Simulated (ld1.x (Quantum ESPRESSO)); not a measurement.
# A PAW potential for thulium, from input to tests

Do these settings give a usable potential? It is generated, then checked for transferability, scattering, ghosts and hardness.

The numbers are computed with ld1.x (Quantum ESPRESSO) 7.5 (PBE, scalar-relativistic, spin-unpolarised reference atom).

## 1. Starting point

Typed settings, in words:

| Quantity | Value |
| --- | --- |
| element | thulium (Tm, Z = 69) |
| type | PAW |
| frozen core | [Kr] 4d10 |
| valence charge | 23 |
| reference configuration | 4f12.5 5s2 5p6 5d0.5 6s2 6p0 |
| partial waves | 5s (bound): rcut 1.65, rcutus 2.10 bohr; 6s (bound): rcut 1.65, rcutus 2.10 bohr; 5p (bound): rcut 2.45, rcutus 2.60 bohr; 6p (bound, empty): rcut 2.45, rcutus 2.60 bohr; 5d (bound): rcut 2.00, rcutus 2.25 bohr; 5d channel at 0.25 Ry: rcut 2.00, rcutus 2.25 bohr; 4f (bound): rcut 1.05, rcutus 1.25 bohr; 4f channel at 2.65 Ry: rcut 1.05, rcutus 1.25 bohr |
| local potential | all-electron potential smoothed inside 2.00 bohr (lloc = -1) |
| core correction | a·sin(br)/r model core inside 1.05 bohr |
| augmentation charge | PSQ, radius 1.00 bohr |

The nodes and maxima of the atom's own shells, from an earlier all-electron run, set the scale for the radii.

All-electron outer shells of the reference configuration (PBE, scalar-relativistic, ld1.x):

```
shell  level (eV)  outermost node (bohr)  outermost maximum (bohr)
   4p     -330.02                   0.26                      0.49
   4d     -175.22                   0.24                      0.50
   5s      -55.59                   0.59                      1.08
   5p      -28.73                   0.63                      1.24
   4f       -6.28                      –                      0.49
   6s       -4.24                   1.48                      3.25
   5d       -1.41                   0.71                      1.97
   6p       -1.27                   1.81                      4.50
```

## 2. Generation

Tm.in reads:

```
 &input
   title='Tm', zed=69., rel=1, dft='PBE', iswitch=3,
   config='[Xe] 4f12.5 5d0.5 6s2 6p0',
   nld=4, rlderiv=2.85, eminld=-6.0, emaxld=5.0, deld=0.02
 /
 &inputp
   pseudotype=3, lpaw=.true., tm=.true., lloc=-1, rcloc=2.00,
   nlcc=.true., rcore=1.05,
   which_augfun='PSQ', rmatch_augfun=1.00,
   file_pseudopw='Tm.UPF', file_wfcaegen='ae.wfc', file_wfcncgen='nc.wfc', file_beta='beta', file_chi='chi', file_wfcusgen='us.wfc'
 /
8
5S  1  0   2.00   0.00  1.65  2.10  0.0
6S  2  0   2.00   0.00  1.65  2.10  0.0
5P  2  1   6.00   0.00  2.45  2.60  0.0
6P  3  1   0.00   0.00  2.45  2.60  0.0
5D  3  2   0.50   0.00  2.00  2.25  0.0
5D  3  2   0.00   0.25  2.00  2.25  0.0
4F  4  3  12.50   0.00  1.05  1.25  0.0
4F  4  3   0.00   2.65  1.05  1.25  0.0
 &test
   configts(1)='4f12.5 5s2 5p6 5d0.5 6s2 6p0'
 /
```

On the command line:

```bash
$ ld1.x < Tm.in > Tm.out
```

The output, Tm.out (without the banner and most projector matrices):

```text
     Program LD1 v.7.5
     --------------------------- All-electron run ----------------------------

     Tm
     scalar relativistic calculation

     atomic number is 69.00
     dft =PBE   lsd =0 sic =0 latt =0  beta=0.20 tr2=1.0E-14
     Exchange-correlation= PBE
                           (   1   4   3   4   0   0   0)
     mesh =1269 r(mesh) = 101.07810 a.u. xmin = -7.00 dx = 0.01250
     1 Ry =  13.60569312 eV, c = 137.03599908

     n l     nl                  e(Ry)          e(Ha)          e(eV)
     1 0     1S 1( 2.00)     -4358.1153     -2179.0576    -59295.1793
     2 0     2S 1( 2.00)      -735.4928      -367.7464    -10006.8893
     2 1     2P 1( 6.00)      -649.3574      -324.6787     -8834.9580
     3 0     3S 1( 2.00)      -165.5239       -82.7619     -2252.0673
     3 1     3P 1( 6.00)      -139.4464       -69.7232     -1897.2646
     4 0     4S 1( 2.00)       -32.8269       -16.4135      -446.6334
     4 1     4P 1( 6.00)       -24.2560       -12.1280      -330.0191
     3 2     3D 1(10.00)      -107.2744       -53.6372     -1459.5431
     5 0     5S 1( 2.00)        -4.0857        -2.0429       -55.5891
     5 1     5P 1( 6.00)        -2.1115        -1.0558       -28.7285
     4 2     4D 1(10.00)       -12.8788        -6.4394      -175.2253
     4 3     4F 1(12.50)        -0.4614        -0.2307        -6.2774
     5 2     5D 1( 0.50)        -0.1038        -0.0519        -1.4119
     6 0     6S 1( 2.00)        -0.3119        -0.1560        -4.2437
     6 1     6P 1( 0.00)        -0.0933        -0.0466        -1.2688

     final scf error:  6.1E-15 reached in  39 iterations

     Etot =  -27134.814752 Ry,  -13567.407376 Ha, -369187.962468 eV

     Ekin =   29498.089373 Ry,   14749.044687 Ha,  401341.951727 eV
     Encl =  -66682.139161 Ry,  -33341.069581 Ha, -907256.722215 eV
     Eh   =   10619.137245 Ry,    5309.568623 Ha,  144480.722587 eV
     Exc  =    -569.902209 Ry,    -284.951105 Ha,   -7753.914566 eV

     normalization and overlap integrals

     s(1S/1S) =  1.000000  <r> =   0.0200  <r2> =    0.0005  r(max) =   0.0126
     s(2S/2S) =  1.000000  <r> =   0.0849  <r2> =    0.0085  r(max) =   0.0718
     s(2P/2P) =  1.000000  <r> =   0.0754  <r2> =    0.0069  r(max) =   0.0588
     s(3S/3S) =  1.000000  <r> =   0.2209  <r2> =    0.0558  r(max) =   0.2026
     s(3P/3P) =  1.000000  <r> =   0.2203  <r2> =    0.0563  r(max) =   0.2001
     s(4S/4S) =  1.000000  <r> =   0.4976  <r2> =    0.2796  r(max) =   0.4623
     s(4P/4P) =  1.000000  <r> =   0.5281  <r2> =    0.3174  r(max) =   0.4860
     s(3D/3D) =  1.000000  <r> =   0.1999  <r2> =    0.0469  r(max) =   0.1638
     s(5S/5S) =  1.000000  <r> =   1.2221  <r2> =    1.6831  r(max) =   1.0815
     s(5P/5P) =  1.000000  <r> =   1.4555  <r2> =    2.4172  r(max) =   1.2410
     s(4D/4D) =  1.000000  <r> =   0.5709  <r2> =    0.3784  r(max) =   0.4983
     s(4F/4F) =  1.000000  <r> =   0.7814  <r2> =    0.8309  r(max) =   0.4921
     s(5D/5D) =  1.000000  <r> =   3.2135  <r2> =   13.4077  r(max) =   1.9707
     s(6S/6S) =  1.000000  <r> =   3.8404  <r2> =   16.8379  r(max) =   3.2492
     s(6P/6P) =  1.000000  <r> =   5.6369  <r2> =   36.9426  r(max) =   4.4969

     ------------------------ End of All-electron run ------------------------

     --------------------- Generating PAW atomic setup --------------------

      Generating local potential from pseudized AE potential:
      Matching radius rcloc =   2.0000

      Local pseudo, rcloc= 1.995 Estimated cut-off energy=     6.29 Ry

      Computing core charge for nlcc:

       r > 1.05 : true rho core
       r < 1.05 : rho core = a sin(br)/r    a=   6.84  b=   2.65

      Integrated core pseudo-charge :   3.25
      Wfc-us  5S rcutus= 2.098  Estimated cut-off energy=    12.71 Ry
      Wfc-us  6S rcutus= 2.098  Estimated cut-off energy=    25.81 Ry
      Wfc-us  5P rcutus= 2.627  Estimated cut-off energy=    12.60 Ry
      Wfc-us  6P rcutus= 2.627  Estimated cut-off energy=    23.65 Ry
      Wfc-us  5D rcutus= 2.261  Estimated cut-off energy=    21.88 Ry
      Wfc-us  5D rcutus= 2.261  Estimated cut-off energy=    22.80 Ry
      Wfc-us  4F rcutus= 1.241  Estimated cut-off energy=   103.33 Ry
      Wfc-us  4F rcutus= 1.241  Estimated cut-off energy=   175.36 Ry

     Required augmentation: PSQ   radius:    1.000000

     Q pseudized with Bessel functions
     Expected ecutrho=     603.1495 due to l1=  3   l2=  3

     Estimated PAW energy = -946.281192 Ryd

     The PAW screened D coefficients
     3.63905     2.63798     0.00000     0.00000     0.00000     0.00000
     0.00000     0.00000
     2.63798     1.27451     0.00000     0.00000     0.00000     0.00000
     0.00000     0.00000
     0.00000     0.00000    -0.82448     0.60162     0.00000     0.00000
     0.00000     0.00000
     0.00000     0.00000     0.60162     0.29835     0.00000     0.00000
     0.00000     0.00000
     0.00000     0.00000     0.00000     0.00000     0.00793     0.00874
     0.00000     0.00000
     0.00000     0.00000     0.00000     0.00000     0.00874     0.01044
     0.00000     0.00000
     0.00000     0.00000     0.00000     0.00000     0.00000     0.00000
    -4.55984    -5.07883
     0.00000     0.00000     0.00000     0.00000     0.00000     0.00000
    -5.07883   -14.78341

     The PAW descreened D coefficients (US)
     1.05947    -0.55221     0.00000     0.00000     0.00000     0.00000
     0.00000     0.00000
    -0.55221    -0.80389     0.00000     0.00000     0.00000     0.00000
     0.00000     0.00000
     0.00000     0.00000    15.60249    -0.25025     0.00000     0.00000
     0.00000     0.00000
     0.00000     0.00000    -0.25025    -1.03162     0.00000     0.00000
     0.00000     0.00000
     0.00000     0.00000     0.00000     0.00000     0.41099     0.43780
     0.00000     0.00000
     0.00000     0.00000     0.00000     0.00000     0.43780     0.52439
     0.00000     0.00000
     0.00000     0.00000     0.00000     0.00000     0.00000     0.00000
     5.68027     1.98411
     0.00000     0.00000     0.00000     0.00000     0.00000     0.00000
     1.98411    -6.12554

     ------------------- End of pseudopotential generation -------------------

     [... the all-electron block is printed once more ...]


     Computing logarithmic derivative in   2.84956
     Computing logarithmic derivative in   2.84956
     Computing the partial wave expansion
     R is outside the sphere for l=    0 j= 0.00
     R is outside the sphere for l=    0 j= 0.00
     R is outside the sphere for l=    1 j= 0.00
     R is outside the sphere for l=    1 j= 0.00
     R is outside the sphere for l=    2 j= 0.00
     R is outside the sphere for l=    2 j= 0.00
     R is outside the sphere for l=    3 j= 0.00
     R is outside the sphere for l=    3 j= 0.00

     ---------------------- Testing the pseudopotential ----------------------

     Tm
     scalar relativistic calculation

     atomic number is 69.00   valence charge is 23.00
     dft = SLA  PW   PBX  PBC   lsd =0 sic =0 latt =0  beta=0.20 tr2=1.0E-14
     mesh =1269 r(mesh) = 101.07810 xmin = -7.00 dx = 0.01250

     n l     nl             e AE (Ry)        e PS (Ry)    De AE-PS (Ry)
     4 3     4F   1(12.50)       -0.46138       -0.46142        0.00004
     1 0     5S   1( 2.00)       -4.08572       -4.08574        0.00002
     2 1     5P   1( 6.00)       -2.11150       -2.11151        0.00000
     3 2     5D   1( 0.50)       -0.10377       -0.10378        0.00001
     2 0     6S   1( 2.00)       -0.31190       -0.31191        0.00000
     3 1     6P   1( 0.00)       -0.09325       -0.09326        0.00000

     eps = 5.9E-15  iter = 12

     Etot =  -27134.814752 Ry,  -13567.407376 Ha, -369187.962468 eV
     Etotps =  -946.281190 Ry,    -473.140595 Ha,  -12874.811476 eV

     Ekin =     799.242853 Ry,     399.621427 Ha,   10874.252991 eV
     Encl =   -1595.410975 Ry,    -797.705487 Ha,  -21706.672130 eV
     Ehrt =     419.789042 Ry,     209.894521 Ha,    5711.520878 eV
     Ecxc =    -569.902110 Ry,    -284.951055 Ha,   -7753.913214 eV
     (Ecc =      -4.640743 Ry,      -2.320372 Ha,     -63.140528 eV)

     ---------------------- End of pseudopotential test ----------------------
```

Wall time 2.4 s (1 thread, shared host). This counts the later configuration tests of the new file too.

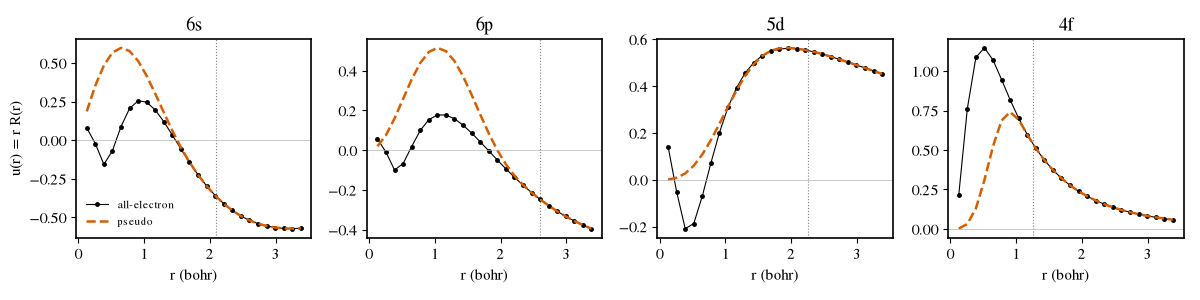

All-electron and pseudo partial waves (6s, 6p, 5d, 4f), with the matching radii dotted. The curves join 26 sampled radii, too few to resolve the innermost nodes.

## 3. Testing the new file in other configurations

Tm.test.in reads:

```
 &input
   title='Tm', zed=69., rel=1, dft='PBE', iswitch=2,
   config='[Xe] 4f12.5 5d0.5 6s2 6p0'
 /
 &test
   file_pseudo='Tm.UPF', nconf=8,
   configts(1)='4f12.5 5s2 5p6 5d0.5 6s2 6p0',
   configts(2)='4f13 5s2 5p6 5d0 6s2 6p0',
   configts(3)='4f13 5s2 5p6 5d0 6s1 6p0',
   configts(4)='4f13 5s2 5p6 5d0 6s0 6p0',
   configts(5)='4f13 5s2 5p6 5d0 6s0 6p2',
   configts(6)='4f13 5s2 5p5 5d0 6s2 6p0',
   configts(7)='4f13 5s2 5p6 5d1 6s0 6p0',
   configts(8)='4f13 5s2 5p6 5d1 6s1 6p0'
 /
```

On the command line:

```bash
$ ld1.x < Tm.test.in > Tm.test.out
```

Tm.test.out, the pseudopotential blocks, each with the warnings that came before it, shortened:

```text
     ---------------------- Testing the pseudopotential ----------------------

     Tm
     scalar relativistic calculation

     atomic number is 69.00   valence charge is 23.00
     dft =SLA  PW   PBX  PBC   lsd =0 sic =0 latt =0  beta=0.20 tr2=1.0E-14
     mesh =1269 r(mesh) = 101.07810 xmin = -7.00 dx = 0.01250

     n l     nl             e AE (Ry)        e PS (Ry)    De AE-PS (Ry)
     4 3     4F   1(12.50)       -0.46138       -0.46142        0.00004
     1 0     5S   1( 2.00)       -4.08572       -4.08574        0.00002
     2 1     5P   1( 6.00)       -2.11150       -2.11151        0.00000
     3 2     5D   1( 0.50)       -0.10377       -0.10378        0.00001
     2 0     6S   1( 2.00)       -0.31190       -0.31191        0.00000
     3 1     6P   1( 0.00)       -0.09325       -0.09326        0.00000

     eps = 5.9E-15  iter = 12

     Etot =  -27134.814752 Ry,  -13567.407376 Ha, -369187.962468 eV
     Etotps =  -946.281190 Ry,    -473.140595 Ha,  -12874.811476 eV

     Ekin =     799.242853 Ry,     399.621427 Ha,   10874.252991 eV
     Encl =   -1595.410975 Ry,    -797.705487 Ha,  -21706.672130 eV
     Ehrt =     419.789042 Ry,     209.894521 Ha,    5711.520878 eV
     Ecxc =    -569.902110 Ry,    -284.951055 Ha,   -7753.913214 eV
     (Ecc =      -4.640743 Ry,      -2.320372 Ha,     -63.140528 eV)

     ---------------------- End of pseudopotential test ----------------------

     Warning: n=2, l=1 expected 0 nodes, found 1
     ---------------------- Testing the pseudopotential ----------------------

     Tm
     [...]
     n l     nl             e AE (Ry)        e PS (Ry)    De AE-PS (Ry)
     4 3     4F   1(13.00)       -0.22716       -0.14317       -0.08398  !
     1 0     5S   1( 2.00)       -3.92295       -3.87256       -0.05038  !
     2 1     5P   1( 6.00)       -1.97713       -1.89250       -0.08463  !
     3 2     5D   1( 0.00)       -0.05795       -0.05460       -0.00335
     2 0     6S   1( 2.00)       -0.28474       -0.28735        0.00261
     3 1     6P   1( 0.00)       -0.08229       -0.08323        0.00094

     eps = 7.6E-15  iter = 64

     Etot =  -27134.947358 Ry,  -13567.473679 Ha, -369189.766667 eV
     Etotps =  -946.388673 Ry,    -473.194337 Ha,  -12876.273862 eV
     dEtot_ae =      -0.132606 Ry
     dEtot_ps =      -0.107483 Ry,   Delta E=      -0.025123 Ry

     [...]
     ---------------------- End of pseudopotential test ----------------------
```

6 tests gave no usable energy difference (4f13 5s2 5p6 5d0 6s1 6p0; 4f13 5s2 5p6 5d0 6s0 6p0; 4f13 5s2 5p6 5d0 6s0 6p2; 4f13 5s2 5p5 5d0 6s2 6p0; others); the test run stopped with "negative rho".

Excitation and ionisation energies from 4f12.5 5s2 5p6 5d0.5 6s2 6p0, with the error of the potential. A star marks tests that logged a warning.

```csv
valence configuration,charge,ΔE all-electron (eV),error AE − PS (meV)
4f13 5s2 5p6 5d0 6s2 6p0 *,0,-1.804,-342
```

## 4. Logarithmic derivatives

Taken from the files of the generation run. The phase is arctan(r·u′/u) with u = r·R, unwrapped, with energies in Ry. A pole is an energy at which the radial function vanishes at the test radius. The pseudo phase is shifted by a multiple of π to meet the all-electron one at the reference energy. Levels narrower than the energy grid can be missing from the poles. Left out: p, where the overlap operator is not positive , so their phases aren't trusted. The last column is the largest difference on the grid between −1 and +1 Ry.

| channel | radius (bohr) | reference (Ry) | poles AE | poles PS | window around the reference with phases within 0.05 rad (Ry) | largest difference near zero (rad) |
| --- | --- | --- | --- | --- | --- | --- |
| s | 2.85 | -0.31 | -4.05, 2.35 | -4.05, 2.36 | the whole range | 0.000 |
| d | 2.85 | -0.10 | 0.70 | 0.70, 3.07 | below 2.1 | 0.000 |
| f | 2.85 | -0.46 | -0.44, 3.70 | -0.44, 3.70 | the whole range | 0.000 |

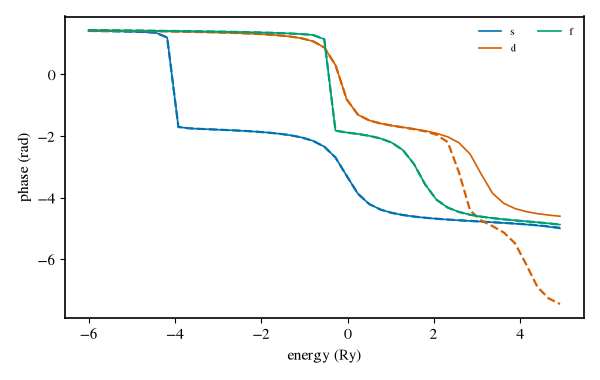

Phases by channel: all-electron solid, pseudo dashed.

## 5. Cutoff and ghost test in a Bessel basis

A separate test, outside the generator: the pseudo-atom's Hamiltonian at the reference potential is diagonalised in spherical Bessel functions j_l(qr) that vanish at 20 bohr, with q² up to the cutoff.

No cutoffs are read. The overlap operator is not positive in p (lowest eigenvalue -0.656), so the test is not defined there. The ghost test is not conclusive.

## 6. Results

```
                                                quantity                                                                                   value
                                                 cutoffs                                                                          not determined
                                            bound ghosts                                                                          not determined
                            largest test error (AE − PS)  -342 meV, for 4f13 5s2 5p6 5d0 6s2 6p0 (this test logged a warning) (6 tests unsolved)
largest phase difference near zero energy, channels read                                                                               0.000 rad
         lowest eigenvalue of the overlap (Bessel basis)                                                                              -0.656 (p)
               density cutoff estimated by the generator                                                                                  603 Ry
```

In words: The overlap operator is not positive definite in p, so a plane-wave run would break down once the basis is large enough. The worst unpolarised test, 4f13 5s2 5p6 5d0 6s2 6p0, is off by 342 meV on 1.8 eV; by total energies transferability rates as poor. The test run broke off, so later configurations gave nothing; the verdict rests on few tests. No cutoffs are read. Ghosts could not be judged. Near zero energy the phases of the channels with partial waves that could be evaluated agree within 0.001 rad. All of this concerns the isolated atom, not yet a solid.
